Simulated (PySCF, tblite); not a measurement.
# C₈H₅F₃O: changes of charge, part 2 of 3

tblite 0.8.0 and PySCF 2.14.0. Atoms count from 0. The steps go on from the part before.

## Step 9: Relaxing the molecule at PBE0-D3(BJ)/ma-def2-SVP

This step treats C8H5F3O+ (doublet), labelled `O=C([C]1C=CC=C[CH+]1)C(F)(F)F` (the label fixes atoms and charge, not where charge and spin sit).

The job: settings as JSON, then the geometry in Å.

```
{"job": {"xc": "PBE0", "basis": "ma-def2-SVP", "d3": "d3bj", "grid": 1, "kind": "geom"}, "charge": 1, "multiplicity": 2}
O      1.760371    -0.915240     1.930414
C      1.487497    -0.330433     0.939009
C      0.160242    -0.159690     0.325637
C     -0.898464    -0.675554     1.096566
C     -2.170888    -0.632991     0.562500
C     -2.444054    -0.017415    -0.647197
C     -1.402644     0.505370    -1.403853
C     -0.116384     0.469846    -0.886978
C      2.677266     0.373669     0.110044
F      2.718553    -0.154605    -1.106798
F      3.813704     0.175985     0.723686
F      2.441457     1.673761    -0.000498
H     -0.679124    -1.133651     2.050992
H     -2.957511    -1.175375     1.080992
H     -3.456541     0.054292    -1.022991
H     -1.600287     0.977298    -2.353932
H      0.642338     1.013043    -1.437684
```

The log of the run:

```text
step   0  E = -681.05961279  max force = 0.034562
step   1  E = -681.06692651  max force = 0.019145
step   2  E = -681.06692152  max force = 0.011968
step   3  E = -681.06854259  max force = 0.006430
step   4  E = -681.06909926  max force = 0.006708
step   5  E = -681.06928495  max force = 0.008049
step   6  E = -681.06971187  max force = 0.005146
step   7  E = -681.06990972  max force = 0.006573
step   8  E = -681.07011461  max force = 0.009994
step   9  E = -681.07035022  max force = 0.005540
step  10  E = -681.07067340  max force = 0.004357
step  11  E = -681.07076741  max force = 0.003026
step  12  E = -681.07080668  max force = 0.001586
step  13  E = -681.07081696  max force = 0.000373
optimisation converged
```

Run time: 12 min. Hardware: 1 thread of Intel Xeon Platinum 8488C, shared host; peak memory 1.6 GiB.

The steps of the relaxation:

```tsv
step	energy from step 0 (eV)	largest force component (eV/Å)
0	0.0000	1.7773
1	-0.1990	0.9845
2	-0.1989	0.6154
3	-0.2430	0.3306
4	-0.2581	0.3449
5	-0.2632	0.4139
6	-0.2748	0.2646
7	-0.2802	0.3380
8	-0.2858	0.5139
9	-0.2922	0.2849
10	-0.3010	0.2240
11	-0.3035	0.1556
12	-0.3046	0.0816
13	-0.3049	0.0192
```

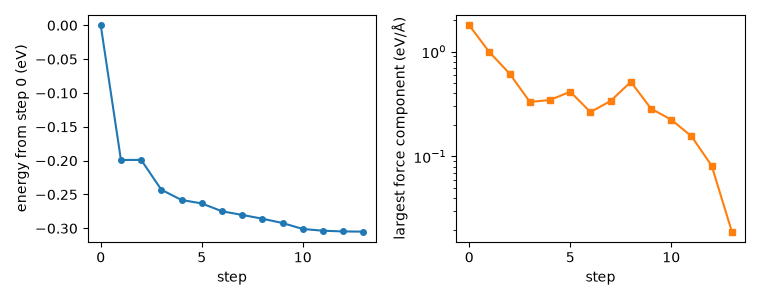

Energy and largest force along the relaxation.

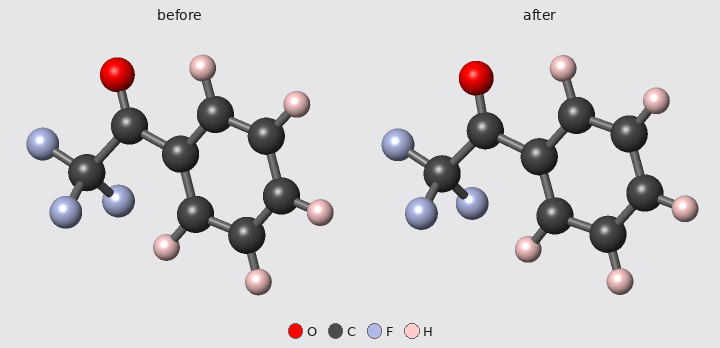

The geometry before (left) and after (right).

Close pairs (by a distance rule), those that changed most:

```tsv
bond	before (Å)	after (Å)	change (Å)
C1–C8	1.612	1.550	-0.062
C6–C7	1.387	1.432	+0.046
C3–C4	1.381	1.426	+0.046
C5–C6	1.389	1.422	+0.033
C1–C2	1.472	1.505	+0.033
C2–C3	1.408	1.432	+0.024
C2–C7	1.394	1.374	-0.020
C6–H15	1.079	1.094	+0.015
```

The next job starts from the end point, and lists it.

```tsv
at the end point	value
rotational constants (GHz, main isotopes)	2.073, 0.608, 0.513
⟨S²⟩	0.769
```

## Step 10: Single point (C₈H₅F₃O): wB97X-D3(BJ)/ma-def2-SVP

Geometry: PBE0-D3(BJ)/ma-def2-SVP, that of another charge or spin state.

The job: settings as JSON, then the geometry in Å.

```
{"job": {"kind": "sp", "xc": "wB97X", "basis": "ma-def2-SVP", "d3": "d3bj", "grid": 2}, "charge": 0, "multiplicity": 1}
O      1.743046    -0.844687     1.897221
C      1.564018    -0.244973     0.877720
C      0.187727    -0.134596     0.279348
C     -0.871638    -0.737642     1.030675
C     -2.223150    -0.714890     0.575674
C     -2.520068    -0.101349    -0.616609
C     -1.471425     0.501252    -1.365235
C     -0.112596     0.480171    -0.912549
C      2.740180     0.437693     0.133849
F      2.824931    -0.066610    -1.101542
F      3.863934     0.249956     0.767026
F      2.489803     1.745605     0.028068
H     -0.610739    -1.222838     1.978148
H     -2.999799    -1.190212     1.179475
H     -3.543384    -0.067845    -0.997519
H     -1.703362     1.000000    -2.311359
H      0.654575     0.959337    -1.524104
```

The log of the run:

```text
coarse grid: 16136 points
cycle   1  E = -681.8968679167  dE =  2.657e+00  |g| = 1.209e+00  |ddm| = 9.783e+00
cycle   2  E = -681.7247382085  dE =  1.721e-01  |g| = 1.652e+00  |ddm| = 7.603e+00
cycle   3  E = -682.1921842536  dE = -4.674e-01  |g| = 1.509e-01  |ddm| = 4.709e+00
cycle   4  E = -682.1958837062  dE = -3.699e-03  |g| = 8.193e-02  |ddm| = 4.625e-01
cycle   5  E = -682.1971595580  dE = -1.276e-03  |g| = 1.321e-02  |ddm| = 2.715e-01
cycle   6  E = -682.1972120791  dE = -5.252e-05  |g| = 4.460e-03  |ddm| = 5.934e-02
cycle   7  E = -682.1972213842  dE = -9.305e-06  |g| = 1.647e-03  |ddm| = 3.436e-02
final grid: 162544 points
cycle   8  E = -682.3001714572  dE = -3.302e-05  |g| = 7.492e-03  |ddm| = 1.534e-01
cycle   9  E = -682.3001679002  dE =  3.557e-06  |g| = 8.984e-03  |ddm| = 2.933e-02
cycle  10  E = -682.3001815644  dE = -1.366e-05  |g| = 8.242e-04  |ddm| = 1.692e-02
cycle  11  E = -682.3001816861  dE = -1.217e-07  |g| = 3.309e-04  |ddm| = 2.738e-03
cycle  12  E = -682.3001817163  dE = -3.026e-08  |g| = 7.021e-05  |ddm| = 1.613e-03
cycle  13  E = -682.3001817193  dE = -3.000e-09  |g| = 2.998e-05  |ddm| = 4.145e-04
converged SCF energy = -682.3001817193
```

Run time: 26 s. Hardware: 1 thread of Intel Xeon Platinum 8488C, shared host; peak memory 1.3 GiB.

## Step 11: Single point (C8H5F3O+ (doublet), O=C([C]1C=CC=C[CH+]1)C(F)(F)F): wB97X-D3(BJ)/ma-def2-SVP

Geometry: PBE0-D3(BJ)/ma-def2-SVP.

Settings changed since step 10:

```diff
@@ -1,2 +1,2 @@
-{"job": {"kind": "sp", "xc": "wB97X", "basis": "ma-def2-SVP", "d3": "d3bj", "grid": 2}, "charge": 0, "multiplicity": 1}
+{"job": {"kind": "sp", "xc": "wB97X", "basis": "ma-def2-SVP", "d3": "d3bj", "grid": 2}, "charge": 1, "multiplicity": 2}
 O      1.743046    -0.844687     1.897221
```

The log of the run:

```text
final grid: 162544 points
cycle   1  E = -681.9334265801  dE = -2.611e-02  |g| = 1.563e-01  |ddm| = 1.452e+00
cycle   2  E = -681.9399719995  dE = -6.545e-03  |g| = 1.159e-01  |ddm| = 9.012e-01
cycle   3  E = -681.9462585604  dE = -6.287e-03  |g| = 2.553e-02  |ddm| = 3.273e-01
cycle   4  E = -681.9465493857  dE = -2.908e-04  |g| = 7.503e-03  |ddm| = 7.219e-02
cycle   5  E = -681.9466480644  dE = -9.868e-05  |g| = 3.409e-03  |ddm| = 2.917e-02
cycle   6  E = -681.9466702388  dE = -2.217e-05  |g| = 1.131e-03  |ddm| = 1.633e-02
cycle   7  E = -681.9466723456  dE = -2.107e-06  |g| = 5.549e-04  |ddm| = 5.341e-03
cycle   8  E = -681.9466730223  dE = -6.767e-07  |g| = 3.048e-04  |ddm| = 2.618e-03
cycle   9  E = -681.9466734388  dE = -4.166e-07  |g| = 2.464e-04  |ddm| = 1.382e-03
cycle  10  E = -681.9466738604  dE = -4.215e-07  |g| = 2.049e-04  |ddm| = 1.321e-03
cycle  11  E = -681.9466743968  dE = -5.364e-07  |g| = 1.534e-04  |ddm| = 1.935e-03
cycle  12  E = -681.9466748526  dE = -4.558e-07  |g| = 1.253e-04  |ddm| = 2.189e-03
cycle  13  E = -681.9466751152  dE = -2.626e-07  |g| = 8.285e-05  |ddm| = 1.872e-03
cycle  14  E = -681.9466752492  dE = -1.340e-07  |g| = 6.130e-05  |ddm| = 1.526e-03
cycle  15  E = -681.9466752858  dE = -3.657e-08  |g| = 3.879e-05  |ddm| = 7.687e-04
cycle  16  E = -681.9466753012  dE = -1.533e-08  |g| = 2.038e-05  |ddm| = 6.171e-04
cycle  17  E = -681.9466753040  dE = -2.840e-09  |g| = 1.314e-05  |ddm| = 1.798e-04
converged SCF energy = -681.9466753040
```

Wall time 70 s (1 thread of Intel Xeon Platinum 8488C, shared host); peak memory 1.5 GiB.

## Step 12: Single point (C8H5F3O): wB97X-D3(BJ)/ma-def2-SVP in acetonitrile

Geometry: PBE0-D3(BJ)/ma-def2-SVP.

The job: settings as JSON, then the geometry in Å.

```
{"job": {"kind": "sp", "xc": "wB97X", "basis": "ma-def2-SVP", "d3": "d3bj", "grid": 2, "solvent": "acetonitrile"}, "charge": 0, "multiplicity": 1}
O      1.741894    -0.811615     1.949886
C      1.504259    -0.263960     0.903799
C      0.148049    -0.155036     0.319390
C     -0.902855    -0.731540     1.050055
C     -2.204446    -0.674675     0.570333
C     -2.468741    -0.039876    -0.645886
C     -1.430739     0.536958    -1.376948
C     -0.123968     0.483241    -0.900110
C      2.699523     0.365549     0.132007
F      2.814705    -0.169261    -1.090618
F      3.831181     0.167700     0.778592
F      2.523678     1.685495    -0.014911
H     -0.669543    -1.221559     1.997621
H     -3.017972    -1.124916     1.143302
H     -3.492221     0.005084    -1.025890
H     -1.638978     1.033144    -2.327108
H      0.675703     0.939517    -1.483785
```

The log of the run:

```text
final grid: 162544 points
cycle   1  E = -682.3149510280  dE = -7.465e-04  |g| = 2.603e-02  |ddm| = 9.730e-01
cycle   2  E = -682.3149840089  dE = -3.298e-05  |g| = 2.842e-02  |ddm| = 2.028e-01
cycle   3  E = -682.3151352437  dE = -1.512e-04  |g| = 4.387e-03  |ddm| = 6.605e-02
cycle   4  E = -682.3151454110  dE = -1.017e-05  |g| = 1.891e-03  |ddm| = 4.046e-02
cycle   5  E = -682.3151474147  dE = -2.004e-06  |g| = 5.128e-04  |ddm| = 1.481e-02
cycle   6  E = -682.3151476336  dE = -2.189e-07  |g| = 2.640e-04  |ddm| = 3.443e-03
cycle   7  E = -682.3151476881  dE = -5.446e-08  |g| = 7.772e-05  |ddm| = 1.994e-03
cycle   8  E = -682.3151476934  dE = -5.311e-09  |g| = 3.131e-05  |ddm| = 4.931e-04
converged SCF energy = -682.3151476934
```

It took 24 s on 1 thread of Intel Xeon Platinum 8488C, shared host; peak memory 1.5 GiB.

## Step 13: Single point (C8H5F3O+ (doublet), O=C([C]1C=CC=C[CH+]1)C(F)(F)F): wB97X-D3(BJ)/ma-def2-SVP in acetonitrile

Geometry: PBE0-D3(BJ)/ma-def2-SVP.

The job: settings as JSON, then the geometry in Å.

```
{"job": {"kind": "sp", "xc": "wB97X", "basis": "ma-def2-SVP", "d3": "d3bj", "grid": 2, "solvent": "acetonitrile"}, "charge": 1, "multiplicity": 2}
O      1.743046    -0.844687     1.897221
C      1.564018    -0.244973     0.877720
C      0.187727    -0.134596     0.279348
C     -0.871638    -0.737642     1.030675
C     -2.223150    -0.714890     0.575674
C     -2.520068    -0.101349    -0.616609
C     -1.471425     0.501252    -1.365235
C     -0.112596     0.480171    -0.912549
C      2.740180     0.437693     0.133849
F      2.824931    -0.066610    -1.101542
F      3.863934     0.249956     0.767026
F      2.489803     1.745605     0.028068
H     -0.610739    -1.222838     1.978148
H     -2.999799    -1.190212     1.179475
H     -3.543384    -0.067845    -0.997519
H     -1.703362     1.000000    -2.311359
H      0.654575     0.959337    -1.524104
```

The log of the run:

```text
final grid: 162544 points
cycle   1  E = -682.0405440845  dE = -2.360e-03  |g| = 3.000e-02  |ddm| = 1.038e+00
cycle   2  E = -682.0406547452  dE = -1.107e-04  |g| = 3.281e-02  |ddm| = 1.613e-01
cycle   3  E = -682.0410600948  dE = -4.053e-04  |g| = 5.220e-03  |ddm| = 7.382e-02
cycle   4  E = -682.0410991091  dE = -3.901e-05  |g| = 2.579e-03  |ddm| = 3.526e-02
cycle   5  E = -682.0411125801  dE = -1.347e-05  |g| = 1.369e-03  |ddm| = 1.235e-02
cycle   6  E = -682.0411218020  dE = -9.222e-06  |g| = 1.142e-03  |ddm| = 5.837e-03
cycle   7  E = -682.0411333812  dE = -1.158e-05  |g| = 8.989e-04  |ddm| = 7.691e-03
cycle   8  E = -682.0411454367  dE = -1.206e-05  |g| = 6.684e-04  |ddm| = 9.808e-03
cycle   9  E = -682.0411539189  dE = -8.482e-06  |g| = 4.591e-04  |ddm| = 1.009e-02
cycle  10  E = -682.0411574815  dE = -3.563e-06  |g| = 3.080e-04  |ddm| = 7.089e-03
cycle  11  E = -682.0411586295  dE = -1.148e-06  |g| = 2.110e-04  |ddm| = 3.494e-03
cycle  12  E = -682.0411592728  dE = -6.433e-07  |g| = 1.414e-04  |ddm| = 3.273e-03
cycle  13  E = -682.0411594066  dE = -1.338e-07  |g| = 7.821e-05  |ddm| = 1.405e-03
cycle  14  E = -682.0411594367  dE = -3.011e-08  |g| = 4.039e-05  |ddm| = 6.453e-04
cycle  15  E = -682.0411594453  dE = -8.645e-09  |g| = 2.666e-05  |ddm| = 3.114e-04
converged SCF energy = -682.0411594453
```

Run time: 62 s. Hardware: 1 thread of Intel Xeon Platinum 8488C, shared host; peak memory 1.6 GiB.

## Step 14: Single point (C8H5F3O− (doublet)): wB97X-D3(BJ)/ma-def2-SVP

Geometry: PBE0-D3(BJ)/ma-def2-SVP, that of another charge or spin state.

The job: settings as JSON, then the geometry in Å.

```
{"job": {"kind": "sp", "xc": "wB97X", "basis": "ma-def2-SVP", "d3": "d3bj", "grid": 2}, "charge": -1, "multiplicity": 2}
O      1.741894    -0.811615     1.949886
C      1.504259    -0.263960     0.903799
C      0.148049    -0.155036     0.319390
C     -0.902855    -0.731540     1.050055
C     -2.204446    -0.674675     0.570333
C     -2.468741    -0.039876    -0.645886
C     -1.430739     0.536958    -1.376948
C     -0.123968     0.483241    -0.900110
C      2.699523     0.365549     0.132007
F      2.814705    -0.169261    -1.090618
F      3.831181     0.167700     0.778592
F      2.523678     1.685495    -0.014911
H     -0.669543    -1.221559     1.997621
H     -3.017972    -1.124916     1.143302
H     -3.492221     0.005084    -1.025890
H     -1.638978     1.033144    -2.327108
H      0.675703     0.939517    -1.483785
```

The log of the run:

```text
final grid: 162544 points
cycle   1  E = -682.3184615781  dE = -1.693e-02  |g| = 1.755e-01  |ddm| = 1.939e+00
cycle   2  E = -682.3222540600  dE = -3.792e-03  |g| = 1.616e-01  |ddm| = 1.115e+00
cycle   3  E = -682.3341552225  dE = -1.190e-02  |g| = 2.151e-02  |ddm| = 4.848e-01
cycle   4  E = -682.3344946938  dE = -3.395e-04  |g| = 8.432e-03  |ddm| = 6.062e-02
cycle   5  E = -682.3347045664  dE = -2.099e-04  |g| = 5.613e-03  |ddm| = 8.450e-02
cycle   6  E = -682.3347760421  dE = -7.148e-05  |g| = 2.815e-03  |ddm| = 3.553e-02
cycle   7  E = -682.3348065714  dE = -3.053e-05  |g| = 1.596e-03  |ddm| = 3.284e-02
cycle   8  E = -682.3348151099  dE = -8.538e-06  |g| = 7.006e-04  |ddm| = 1.691e-02
cycle   9  E = -682.3348167968  dE = -1.687e-06  |g| = 3.212e-04  |ddm| = 7.826e-03
cycle  10  E = -682.3348171750  dE = -3.782e-07  |g| = 2.002e-04  |ddm| = 3.261e-03
cycle  11  E = -682.3348173361  dE = -1.611e-07  |g| = 1.099e-04  |ddm| = 1.912e-03
cycle  12  E = -682.3348173724  dE = -3.629e-08  |g| = 5.902e-05  |ddm| = 6.743e-04
cycle  13  E = -682.3348173884  dE = -1.596e-08  |g| = 3.429e-05  |ddm| = 5.925e-04
cycle  14  E = -682.3348173926  dE = -4.279e-09  |g| = 2.165e-05  |ddm| = 4.187e-04
converged SCF energy = -682.3348173926
```

Run time: 60 s. Hardware: 1 thread of Intel Xeon Platinum 8488C, shared host; peak memory 1.6 GiB.

## Step 15: Relaxing the molecule with GFN2-xTB

This step treats C₈H₅F₃O− (doublet), labelled `[O-][C](c1ccccc1)C(F)(F)F` (the label fixes atoms and charge, not where charge and spin sit).

The job: settings as JSON, then the geometry in Å.

```
{"job": {"kind": "relax", "xc": "GFN2-xTB", "basis": "xTB"}, "charge": -1, "multiplicity": 2}
O      1.758100    -0.817700     1.944600
C      1.493500    -0.255300     0.880800
C      0.165500    -0.162600     0.322600
C     -0.905300    -0.716900     1.029500
C     -2.207700    -0.678500     0.581700
C     -2.479700    -0.041600    -0.654700
C     -1.430300     0.542800    -1.388000
C     -0.112500     0.492300    -0.895100
C      2.708500     0.358700     0.130800
F      2.805300    -0.171900    -1.085300
F      3.824300     0.163700     0.771700
F      2.515200     1.678800    -0.015000
H     -0.680700    -1.219200     2.014200
H     -3.010600    -1.126800     1.134400
H     -3.499700     0.022000    -1.025400
H     -1.645300     1.035100    -2.306100
H      0.676900     0.945700    -1.480800
```

The log of the run:

```text
step      E/eV     max force
  0   -1037.52285    3.281
  1   -1037.76129    2.156
  2   -1037.82058    0.552
  3   -1037.84064    0.456
  4   -1037.85568    0.205
  5   -1037.85804    0.089
  6   -1037.85931    0.080
  7   -1037.86016    0.065
  8   -1037.86060    0.057
  9   -1037.86083    0.046
 10   -1037.86103    0.038
 11   -1037.86122    0.048
 12   -1037.86138    0.036
 13   -1037.86153    0.030
 14   -1037.86169    0.031
 15   -1037.86184    0.029
 16   -1037.86195    0.025
 17   -1037.86204    0.026
 18   -1037.86215    0.030
 19   -1037.86228    0.033
 20   -1037.86239    0.024
 21   -1037.86245    0.014
 22   -1037.86249    0.014
 23   -1037.86252    0.018
 24   -1037.86256    0.020
 25   -1037.86260    0.017
 26   -1037.86262    0.010
 27   -1037.86264    0.008
```

The steps of the relaxation:

```tsv
step	energy from step 0 (eV)	largest force (eV/Å)
0	0.0000	3.2810
1	-0.2384	2.1560
2	-0.2977	0.5522
3	-0.3178	0.4555
4	-0.3328	0.2051
5	-0.3352	0.0886
6	-0.3365	0.0797
7	-0.3373	0.0650
8	-0.3377	0.0570
9	-0.3380	0.0456
10	-0.3382	0.0385
11	-0.3384	0.0475
12	-0.3385	0.0356
13	-0.3387	0.0305
14	-0.3388	0.0314
15	-0.3390	0.0289
16	-0.3391	0.0248
17	-0.3392	0.0264
18	-0.3393	0.0305
19	-0.3394	0.0327
20	-0.3395	0.0241
21	-0.3396	0.0136
22	-0.3396	0.0141
23	-0.3397	0.0179
24	-0.3397	0.0205
25	-0.3397	0.0173
26	-0.3398	0.0097
27	-0.3398	0.0082
```

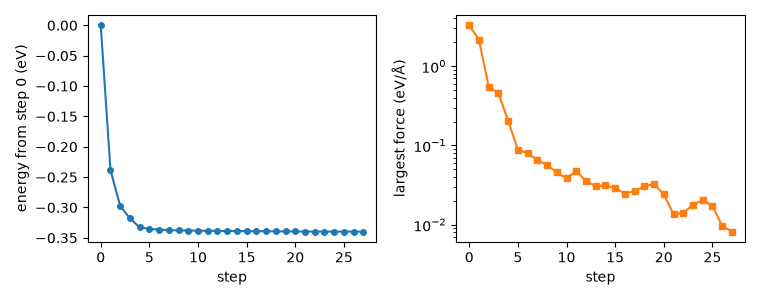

Energy and largest force along the relaxation.

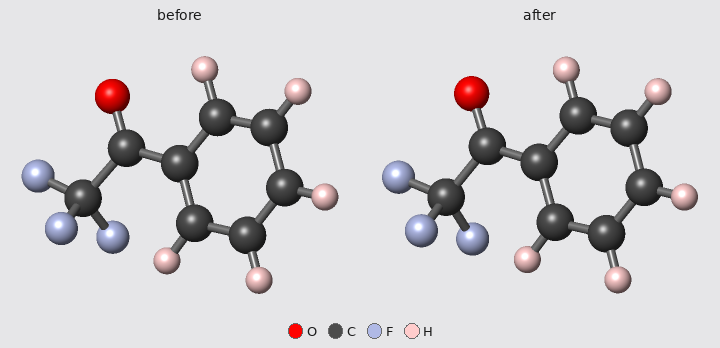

The geometry before (left) and after (right).

Close pairs (by a distance rule), those that changed most:

```tsv
bond	before (Å)	after (Å)	change (Å)
C3–H12	1.128	1.080	-0.048
C8–F10	1.301	1.344	+0.043
C8–F9	1.330	1.368	+0.038
C6–C7	1.408	1.372	-0.036
O0–C1	1.232	1.266	+0.034
C1–C8	1.554	1.525	-0.029
C1–C2	1.444	1.416	-0.028
C8–F11	1.342	1.368	+0.026
```

The final coordinates are the input of the step that follows.

## Step 16: Harmonic vibrations with GFN2-xTB

The job: settings as JSON, then the geometry in Å.

```
{"job": {"kind": "ir", "xc": "GFN2-xTB", "basis": "xTB"}, "charge": -1, "multiplicity": 2}
O      1.775133    -0.840134     1.994507
C      1.472269    -0.272588     0.904567
C      0.176440    -0.163655     0.344924
C     -0.919887    -0.735824     1.049403
C     -2.196928    -0.667505     0.564443
C     -2.466717    -0.030919    -0.649189
C     -1.408641     0.537424    -1.356179
C     -0.121320     0.481793    -0.884927
C      2.630195     0.350640     0.131389
F      2.822148    -0.151385    -1.126881
F      3.815467     0.186455     0.744137
F      2.530720     1.700784    -0.068340
H     -0.700831    -1.227270     1.985983
H     -3.013448    -1.111705     1.124098
H     -3.477207     0.020755    -1.033521
H     -1.609309     1.034218    -2.299503
H      0.667450     0.937227    -1.465001
```

The log of the run:

```text
mode    cm-1     km/mol
  1      52.9      1.14
  2      78.7      0.03
  3     128.8      0.19
  4     136.4      7.05
  5     231.5      4.18
  6     238.7      7.19
  7     301.8      1.29
  8     359.0      2.44
  9     376.9      0.23
 10     382.0      0.05
 11     442.7      0.71
 12     460.8     13.34
 13     550.0     14.33
 14     567.9      7.01
 15     585.2      0.05
 16     611.7     44.79
 17     628.8      1.91
 18     700.9      1.31
 19     710.2     10.89
 20     805.2      0.19
 21     836.2      2.06
 22     897.9     50.03
 23     900.4      2.01
 24     906.0      0.37
 25     933.0    333.67
 26     968.9     68.35
 27     993.7    112.28
 28    1066.3     17.41
 29    1121.4     58.15
 30    1133.6    286.41
 31    1175.3      6.82
 32    1199.1     48.66
 33    1247.6    102.76
 34    1291.7      8.06
 35    1356.7      9.04
 36    1425.6     10.28
 37    1440.7     39.58
 38    1497.7      8.09
 39    1565.7    390.93
 40    1625.6     53.56
 41    3008.5     90.41
 42    3011.1    102.38
 43    3041.9    205.98
 44    3081.6     84.87
 45    3084.4     18.63
ZPE 282.084  H(298)-E 311.900  G(298)-E 186.769 kJ/mol  S 419.69 J/(mol K)
```

Which atoms move in the most intense modes:

```tsv
cm⁻¹	km/mol	atoms
933	333.7	C8 75 %, F11 11 %, F9 11 %
994	112.3	C8 70 %
1134	286.4	C8 65 %, F10 14 %
1248	102.8	C2 29 %, H15 19 %, C1 15 %, H13 12 %
1566	390.9	C1 34 %, C4 15 %, C6 14 %, O0 11 %
3008	90.4	H13 84 %
3011	102.4	H15 84 %
3042	206.0	H14 77 %
```

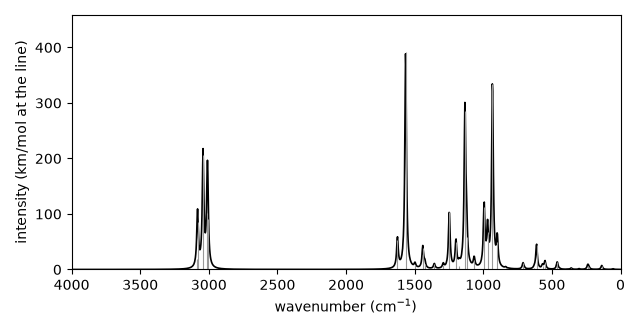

The infrared spectrum from these modes, unscaled. Lines are broadened to a width of 14 cm⁻¹ (Lorentzian).

(Part 2 of 3 ends here.)
